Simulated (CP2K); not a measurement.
# CH8SiSn (SMILES C[SiH2][SnH3]) at PM3

Aim: the energy change on altering one bond length of CH8SiSn at PM3, from 2 runs. 

The calculation is run with CP2K 2026.2.

4 further runs of the same task are left out: 4 set aside as unsound or not needed.

## (1) Starting point

CH8SiSn: 11 atoms, total charge 0, spin state singlet. As SMILES, `C[SiH2][SnH3]`. The coordinates come from a PBE0-D4/def2-TZVP relaxation.

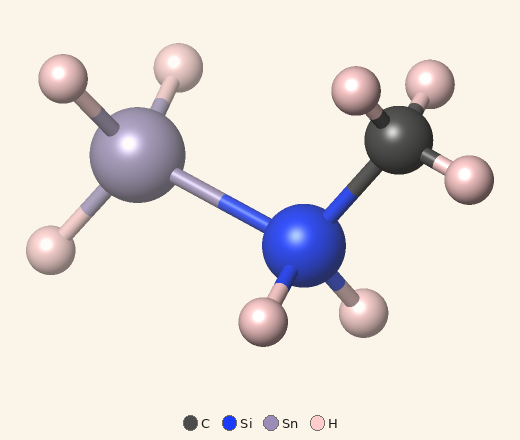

Viewed from a chosen angle; carbon dark grey, silicon blue, tin purple, hydrogen pink.

## (2) Energy and gradient at PM3

The input, calc.inp:

```
&GLOBAL
  PROJECT_NAME calc
  RUN_TYPE ENERGY_FORCE
  PRINT_LEVEL MEDIUM
&END GLOBAL
&FORCE_EVAL
  METHOD Quickstep
  &DFT
    # Quickstep
    &QS
      METHOD PM3
      EPS_DEFAULT 1.0E-10
      &SE
        &COULOMB
          CUTOFF [angstrom] 50
          RC_RANGE [angstrom] 0
        &END COULOMB
        &EXCHANGE
          CUTOFF [angstrom] 50
          RC_RANGE [angstrom] 0
        &END EXCHANGE
      &END SE
    &END QS
    # cluster boundary conditions
    &POISSON
      PERIODIC NONE
      POISSON_SOLVER ANALYTIC
    &END POISSON
    # SCF settings
    &SCF
      SCF_GUESS ATOMIC
      EPS_SCF 1.0E-07
      MAX_SCF 40
      &OT
        MINIMIZER DIIS
        PRECONDITIONER FULL_SINGLE_INVERSE
      &END OT
      &OUTER_SCF
        EPS_SCF 1.0E-07
        MAX_SCF 10
      &END OUTER_SCF
    &END SCF
    # extra output
    &PRINT
      &MOMENTS
        PERIODIC F
        REFERENCE COM
        MAX_MOMENT 1
      &END MOMENTS
      &MO_CUBES
        NLUMO 3
        NHOMO -1
        WRITE_CUBE F
      &END MO_CUBES
      &HIRSHFELD OFF
      &END HIRSHFELD
    &END PRINT
  &END DFT
  # atoms, cell and kinds
  &SUBSYS
    &CELL
      ABC 14.4 14.8 14.7
      PERIODIC NONE
    &END CELL
    &COORD
      C     -0.991800     1.436500    -0.484900
      Si    -0.442000    -0.336400    -0.758600
      Sn     1.253500    -1.077900     1.015000
      H     -1.712800     1.736700    -1.248700
      H     -0.140200     2.118600    -0.532300
      H     -1.463700     1.549700     0.493400
      H      0.183400    -0.482000    -2.102800
      H     -1.613900    -1.254600    -0.708100
      H      0.587000    -0.966000     2.586500
      H      2.648600    -0.088300     0.982400
      H      1.757200    -2.693200     0.778600
    &END COORD
    &TOPOLOGY
      &CENTER_COORDINATES
      &END CENTER_COORDINATES
    &END TOPOLOGY
  &END SUBSYS
  # extra output
  &PRINT
    &FORCES ON
    &END FORCES
  &END PRINT
&END FORCE_EVAL
```

Launch:

```
$ OMP_NUM_THREADS=1 cp2k.psmp -i calc.inp > calc.out 2>&1
```

What it wrote, cut to the lines that bear on the results:

```text
CP2K| version string:                                       CP2K version 2026.2
[...]
 GLOBAL| Method name                                                        CP2K
[...]
 GLOBAL| Run type                                                   ENERGY_FORCE
[...]
                             - Atoms:                                         11
[...]
                             - Spherical basis functions:                     20
[...]
 Number of electrons:                                                         20
[...]
     1 OT DIIS     0.80E-01    0.0     0.29041219       -10.8532627044 -1.09E+01
[...]
    24 OT DIIS     0.80E-01    0.0     0.00000010       -14.5216972964 -2.60E-12
  *** SCF run converged in    24 steps ***
  Core-core repulsion energy [eV]:                            833.41108696104084
  Core Hamiltonian energy [eV]:                              -553.88345181528746
  Two-electron integral energy [eV]:                        -1349.36622905219042
  Electronic energy [eV]:                                   -1228.56656634138267
  Total energy [eV]:                                         -395.15547938034183
  Atomic reference energy [eV]:                               395.80894319105192
  Heat of formation [kcal/mol]:                                15.06923465722864
[...]
 SE_DIPOLE| Moment [Debye]          1.23208801      -1.03809434       1.01254801
 SE_DIPOLE| Derivative [a.u.]       0.00000000       0.00000000       0.00000000
 *** WARNING in qs_scf_post_se.F:140 :: Printing of MO cube files not ***
 *** implemented for Semi-Empirical method.                           ***
 ENERGY| Total FORCE_EVAL ( QS ) energy [hartree]            -14.521697296374054
 FORCES| Atomic forces [hartree/bohr]
 FORCES|   Atom     x               y               z               |f|
 FORCES|      1  5.19553070E-03 -6.16807897E-03  3.22634847E-03   8.68608438E-03
 FORCES|      2 -9.73812273E-03  8.17323608E-03 -8.05276491E-03   1.50492473E-02
 FORCES|      3  5.44547524E-03 -2.29379917E-03  5.69711727E-03   8.20803633E-03
 FORCES|      4 -1.09298181E-03 -3.65821155E-04 -1.61695005E-03   1.98568926E-03
 FORCES|      5 -1.68791696E-04  2.17332545E-03 -6.51830737E-05   2.18084456E-03
 FORCES|      6 -1.10059435E-03  1.78900685E-03  6.86856847E-04   2.20989270E-03
 FORCES|      7  4.35521656E-03 -9.65919261E-04  1.79590738E-04   4.46465722E-03
 FORCES|      8  8.99642459E-05 -2.80683716E-03  3.48407296E-03   4.47495171E-03
 FORCES|      9  6.95408373E-04 -1.70037548E-04 -2.88724036E-03   2.97467015E-03
 FORCES|     10 -2.54311631E-03 -1.55694783E-03 -3.86510365E-04   3.00681182E-03
 FORCES|     11 -1.13798823E-03  2.19187271E-03 -2.65337525E-04   2.48389355E-03
 FORCES| Sum     1.73472348E-16  6.93889390E-17  3.59087760E-16
 FORCES| Total atomic force                                       4.04785745E-16
[...]
```

Wall time 1 s (1 thread of Arm Neoverse N1, shared host); peak memory 0.14 GiB.

## (3) The distorted shape

The input, qs.inp:

```
&FORCE_EVAL
  METHOD Quickstep
  &DFT
    ! Quickstep
    &QS
      METHOD PM3
      EPS_DEFAULT 1.0E-10
      &SE
        &COULOMB
          CUTOFF [angstrom] 50
          RC_RANGE [angstrom] 0
        &END COULOMB
        &EXCHANGE
          CUTOFF [angstrom] 50
          RC_RANGE [angstrom] 0
        &END EXCHANGE
      &END SE
    &END QS
    &POISSON
      PERIODIC NONE
      POISSON_SOLVER ANALYTIC
    &END POISSON
    &SCF
      SCF_GUESS ATOMIC
      EPS_SCF 1.0E-07
      MAX_SCF 40
      &OT
        MINIMIZER DIIS
        PRECONDITIONER FULL_SINGLE_INVERSE
      &END OT
      &OUTER_SCF
        EPS_SCF 1.0E-07
        MAX_SCF 10
      &END OUTER_SCF
    &END SCF
    &PRINT
      &MOMENTS
        PERIODIC F
        REFERENCE COM
        MAX_MOMENT 1
      &END MOMENTS
      &MO_CUBES
        NLUMO 3
        NHOMO -1
        WRITE_CUBE F
      &END MO_CUBES
      &HIRSHFELD OFF
      &END HIRSHFELD
    &END PRINT
  &END DFT
  &SUBSYS
    ! vacuum box
    &CELL
      ABC 14.4 14.8 15
      PERIODIC NONE
    &END CELL
    &COORD
      C     -0.858497     1.414119    -0.799208
      Si    -0.308697    -0.358781    -1.072908
      Sn     1.386803    -1.100281     0.700692
      H     -1.579497     1.714319    -1.563008
      H     -0.006897     2.096219    -0.846608
      H     -1.330397     1.527319     0.179092
      H      0.316703    -0.504381    -2.417108
      H     -1.480597    -1.276981    -1.022408
      H      0.587000    -0.966000     2.586500
      H      2.781903    -0.110681     0.668092
      H      1.890503    -2.715581     0.464292
    &END COORD
    &TOPOLOGY
      &CENTER_COORDINATES
      &END CENTER_COORDINATES
    &END TOPOLOGY
  &END SUBSYS
  ! extra output
  &PRINT
    &FORCES ON
    &END FORCES
  &END PRINT
&END FORCE_EVAL
&GLOBAL
  PROJECT_NAME qs
  RUN_TYPE ENERGY_FORCE
  PRINT_LEVEL MEDIUM
&END GLOBAL
```

Launch:

```
$ OMP_NUM_THREADS=1 cp2k.psmp qs.inp > qs.out
```

What it wrote, cut to the lines that bear on the results:

```text
CP2K| version string:                                       CP2K version 2026.2
[...]
 GLOBAL| Method name                                                        CP2K
[...]
 GLOBAL| Run type                                                   ENERGY_FORCE
[...]
                             - Atoms:                                         11
[...]
                             - Spherical basis functions:                     20
[...]
 Number of electrons:                                                         20
[...]
     1 OT DIIS     0.80E-01    0.0     0.28964448       -10.8469431243 -1.08E+01
[...]
    23 OT DIIS     0.80E-01    0.0     0.00000005       -14.4952558749 -6.96E-12
  *** SCF run converged in    23 steps ***
  Core-core repulsion energy [eV]:                            826.67181107768340
  Core Hamiltonian energy [eV]:                              -553.15998751581844
  Two-electron integral energy [eV]:                        -1335.89559054546339
  Electronic energy [eV]:                                   -1221.10778278855037
  Total energy [eV]:                                         -394.43597171086685
  Atomic reference energy [eV]:                               395.80894319105192
  Heat of formation [kcal/mol]:                                31.66147699917511
[...]
 SE_DIPOLE| Moment [Debye]          1.29347181      -1.03022820       0.73377677
 SE_DIPOLE| Derivative [a.u.]       0.00000000       0.00000000       0.00000000
 *** WARNING in qs_scf_post_se.F:140 :: Printing of MO cube files not ***
 *** implemented for Semi-Empirical method.                           ***
 ENERGY| Total FORCE_EVAL ( QS ) energy [hartree]            -14.495255874898607
[...]
```

Run time: 1 s. Hardware: 1 thread of Arm Neoverse N1, shared host; peak memory 0.14 GiB.

## (4) Summary of results

Level: PM3.

```
                                                          quantity          value
                                         first shape: total energy   -14.52170 Eh
                                        first shape: dipole moment         1.90 D
            first shape: heat of formation at this unrelaxed shape  15.1 kcal/mol
                             first shape: largest force on an atom     0.774 eV/Å
                                     distorted shape: total energy   -14.49526 Eh
                                    distorted shape: dipole moment         1.81 D
        distorted shape: heat of formation at this unrelaxed shape  31.7 kcal/mol
                         distorted shape: largest force on an atom     3.038 eV/Å
energy change with the Sn3–H9 bond stretched from 1.711 to 2.053 Å       0.720 eV
```

What this shows: With the Sn3–H9 bond stretched from 1.711 to 2.053 Å the energy rises by 0.72 eV (69.4 kJ/mol). The first shape isn't relaxed at this level, so the change isn't measured from a minimum. The largest force (first shape) is 0.77 eV/Å: the shape isn't a stationary point for this species at this level.
